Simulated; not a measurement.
# Os4C: a trial structure relaxed, part 2 of 2

The task: take a trial cell of Os4C to zero force and stress.

DFT PBE, scalar-relativistic, plane waves, PAW. The steps go on from the part before.

## 4. Spin check on a coarse mesh

input.yaml reads:

```yaml
crystal:
  lattice:
    - [4.6664841708, 0.0, 0.0]
    - [0.0, 4.6664841708, 0.0]
    - [0.0, 0.0, 4.6664841708]
  atoms:
    - { symbol: Os, position: [0.0, 0.5, 0.5], spin: 1.0 }
    - { symbol: Os, position: [0.5, 0.0, 0.5], spin: 1.0 }
    - { symbol: Os, position: [0.5, 0.5, 0.0], spin: 1.0 }
    - { symbol: Os, position: [0.5, 0.5, 0.5], spin: 1.0 }
    - { symbol: C, position: [0.0, 0.0, 0.0] }
basis:
  ecutwfc: 420
kpoints:
  mp_grid: { grid: [4, 4, 4] }
hamiltonian:
  xc: pbe
scf:
  occupations: { method: gaussian, width: 0.1 }
  lower_state_search: "off"
output:
  forces: true
  stress: true
  eigenvalues: true
  populations: true
magnetization:
  spin_polarized: true
```

Launch:

```sh
dft run input.yaml --threads 1 --pin off --max-ram 2560MiB --backend cpu --events-out ev --progress --plain --runs-dir out
```

Log, cut to the lines that bear on the results:

```text
[...]
SCF converged after 30 iterations
Magnetization: 0.0037 μB (34.0018 up, 33.9982 down)
Absolute magnetization: 0.0094 μB (∫|ρ↑−ρ↓|, with the PAW one-centre terms)
Spin contamination: 0.0000 ħ² per cell (⟨S²⟩ above its minimum at these occupations)
Per-site moments (μB) at R_I (Å): [(0.0015751486346421695, 0.9624623602275001), (0.001575148634642044, 0.9624623602275001), (0.0015751486346421283, 0.9624623602275001), (-0.00019509976230466612, 0.9624623602275001), (-0.002482812534179823, 1.3611273231073502)]
Free energy (F): -45771.124582 eV
[...]
E sigma→0 (E₀):  -45771.112475 eV
Entropy (-TS):   -0.024213 eV (-4.843 meV/atom)
Fermi energy:    13.042520 eV
[...]
--- Forces (eV/Å), atoms counted from 1 ---
  atom   1  Os     0.00000000     0.00000000     0.00000000
  atom   2  Os     0.00000000    -0.00000000     0.00000000
  atom   3  Os     0.00000000     0.00000000     0.00000000
  atom   4  Os     0.00000000    -0.00000000     0.00000000
  atom   5  C     -0.00000000     0.00000000    -0.00000000
[...]
--- Stress (GPa, compression-positive) ---
        0.281051      -0.000000       0.000000
        0.000000       0.281051      -0.000000
        0.000000      -0.000000       0.281051
  P = ⅓ Tr σ = 0.2811 GPa (2.811 kbar)
--- Band table (eV; the first three rows and the last of 20) ---
[...]
--- Löwdin populations: 5 sites ---
  site symbol       q [e]    m [muB]
     0     Os     15.7636     0.0022
     1     Os     15.7636     0.0022
     2     Os     15.7636     0.0022
     3     Os     15.8538    -0.0002
     4      C      4.4083    -0.0028
  spilling = 0.006574 (of n_electrons = 68.000000)
```

Run time: 9.1 s. Hardware: 1 thread of Intel Xeon Platinum 8488C (Sapphire Rapids), shared host; peak memory 0.45 GiB.

Site by site:

```csv
atom,Löwdin electrons
Os1,15.76
Os2,15.76
Os3,15.76
Os4,15.85
C5,4.41
```

The Löwdin counts miss 0.45 of the 68 electrons, which the atomic orbitals do not span, so they are no charges.

The same cell is solved with trial moments on Os. The largest site moment that stays is 0.00 μB and the cell's total 0.00 μB. The workflow keeps spin only above 0.25 μB on a site, so the next run goes without spin.

## 5. Relaxation on the finer mesh

The end of the coarse run is made exact in the group found at a tolerance of 0.06 Å and reduced to its primitive cell.

input.yaml reads:

```yaml
crystal:
  lattice:
    - [4.6664841708, 0.0, 0.0]
    - [0.0, 4.6664841708, 0.0]
    - [0.0, 0.0, 4.6664841708]
  atoms:
    - { symbol: Os, position: [0.0, 0.5, 0.5] }
    - { symbol: Os, position: [0.5, 0.0, 0.5] }
    - { symbol: Os, position: [0.5, 0.5, 0.0] }
    - { symbol: Os, position: [0.5, 0.5, 0.5] }
    - { symbol: C, position: [0.0, 0.0, 0.0] }
basis:
  ecutwfc: 420
kpoints:
  mp_grid: { grid: [8, 8, 8] }
hamiltonian:
  xc: pbe
scf:
  occupations: { method: gaussian, width: 0.1 }
output:
  forces: true
  stress: true
  eigenvalues: true
  write_density: true
  write_potential: true
  elf: true
  volumetric_format: npy
relax:
  adjacent_minimum: "off"
  f_tol: 0.01
  max_steps: 80
  cell: { stress_tol: 0.05 }
```

Launch:

```sh
dft run input.yaml --threads 1 --pin off --max-ram 2560MiB --backend cpu --events-out ev --progress --plain --runs-dir out
```

Log, cut to the lines that bear on the results:

```text
Warning: RAYON_NUM_THREADS=1 ignored (pool sized by the plan → 1); use --threads N
[...]
[... 4 set-up lines as earlier in the session ...]
[...]
Crystal: 5 atoms, lattice volume = 101.618 Å³
Basis set: ecut = 420 eV, 1935 PW (Γ), exchange–correlation on 64×64×64 points (8 copies of the dense FFT grid, shifted against one another)
Bands: 41, of which v1, the nominal top of the filled ones, is band 34 counted from 1 (33 counted from 0)
[... 1 set-up line as earlier in the session ...]
Space group: Pm-3m (ITA 221), of the structure as read, at distance tolerance 4.7e-5 Å
k-points: 35 of 512
[...]
SCF iter   1: F=—  HF=-45770.940003 eV  |F-HF|=—  |Δ(HF+E_count)|=         —  Δρ=1.84e-2  dr2=1.12e-1  ethr=1.77e-3  ⟨swp⟩=5.2  Hψ=4840  notcnv=0
[...]
       -0.002629       0.000000      -0.000000
        0.000000      -0.002629       0.000000
       -0.000000       0.000000      -0.002629
  P = ⅓ Tr σ = -0.0026 GPa (-0.026 kbar)
--- Band table (eV; the first three rows and the last of 35) ---
[...]
--- Relaxed structure (3 steps of the walk, 3 accepted, 1 SCFs on fresh bases) ---
  F+E_penalty+E_count = -45770.92337291 eV   max|allowed force component| = 2.569e-29 eV/Å   (the final SCF, on the basis selected at the relaxed cell)
  cell:  # Å, volume = 101.9762 Å³
    - [4.671964937342458, 5.7777898331617076e-34, 1.4444474582904269e-34]
    - [6.098778157226247e-34, 4.671964937342458, -1.6049416203226967e-35]
    - [1.4444474582904269e-34, -1.6049416203226967e-35, 4.671964937342458]
  atoms:
    - { symbol: Os, position: [8.770202537931206e-36, 0.5, 0.5] }
    - { symbol: Os, position: [0.5, 1.4617004230373242e-36, 0.5] }
    - { symbol: Os, position: [0.5, 0.5, -4.385101268979373e-36] }
    - { symbol: Os, position: [0.5, 0.5, 0.5] }
    - { symbol: C, position: [-7.377288017253019e-35, -2.579471335121369e-37, 2.4934889568525295e-36] }
```

Run time: 20 s. Hardware: 1 thread of Intel Xeon Platinum 8488C (Sapphire Rapids), shared host; peak memory 0.48 GiB.

Step by step:

```csv
step,energy from step 1 (eV/cell),largest force component (eV/Å),pressure (GPa),volume (Å³)
1,0.0000,0.0000,0.55,101.62
2,0.0002,0.0000,-0.47,102.28
3,-0.0004,0.0000,0.00,101.98
4,-0.0006,0.0000,0.00,101.98
```

Step 1 is the start. Step 4 repeats the geometry before it on a plane-wave basis chosen anew for that cell, so its energy need not be comparable with the rows above.

|  | before | after | change |
| --- | --- | --- | --- |
| a (Å) | 4.666 | 4.672 | +0.1 % |
| b (Å) | 4.666 | 4.672 | +0.1 % |
| c (Å) | 4.666 | 4.672 | +0.1 % |
| volume (Å³/atom) | 20.32 | 20.40 | +0.4 % |
| shortest distance (Å) | 2.333 | 2.336 | +0.1 % |
| space group (0.01 Å) | Pm-3m | Pm-3m | same |

Forces and stress were held to the start's 48 operations: a distortion of lower symmetry was not tested.

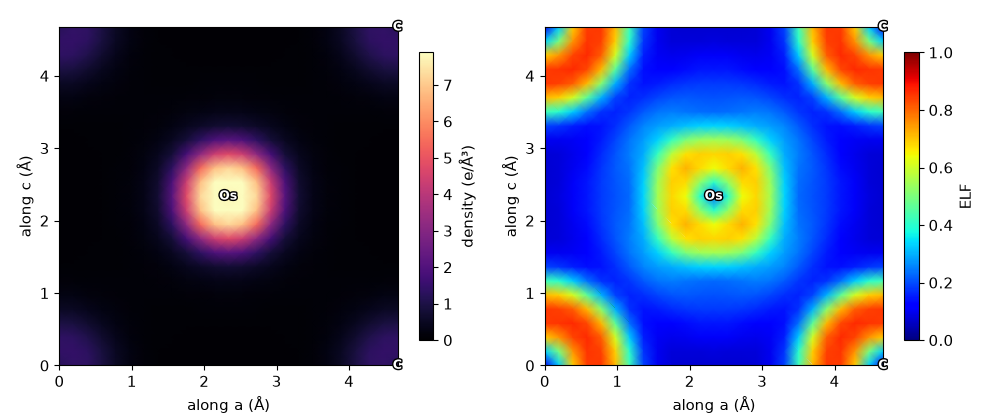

Density (left) and ELF (right) in a lattice plane of the grid's cell (edges 4.67 and 4.67 Å, at 0.000 of the third edge), which holds Os and C. Only atoms in the plane are labelled. Both are smooth fields of the valence electrons: close to the nuclei they are not physical.

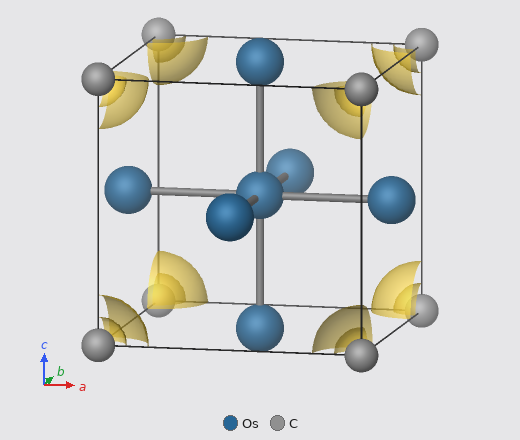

Surface of ELF = 0.80, drawn in one cell.

The highest ELF values outside the cores: 0.86 in the shell around C, 0.7 Å from C.

## 6. Summary of results

This closing draws on all 2 parts. Changes of volume or cell count from the first structure of part 1.

| quantity | value |
| --- | --- |
| symmetry at the end (tolerance 0.05 Å) | space group Pm-3m (No. 221) |
| conventional cell | a = 4.672 Å, b = 4.672 Å, c = 4.672 Å, α = 90.00°, β = 90.00°, γ = 90.00° |
| volume | 20.40 Å³/atom |
| energy over the elements | +3.65 eV/atom |
| gap on the mesh | none (metal) |

What this shows: The space group Pm-3m (No. 221) is kept, and the volume per atom grows by 16.1 % from the first guess. The formation energy is positive, so the separate elements lie lower. No finished test with a distortion of lower symmetry is shown, so the end may be a saddle point. The runs treat Os without spin-orbit coupling. Other magnetic orders were not searched.
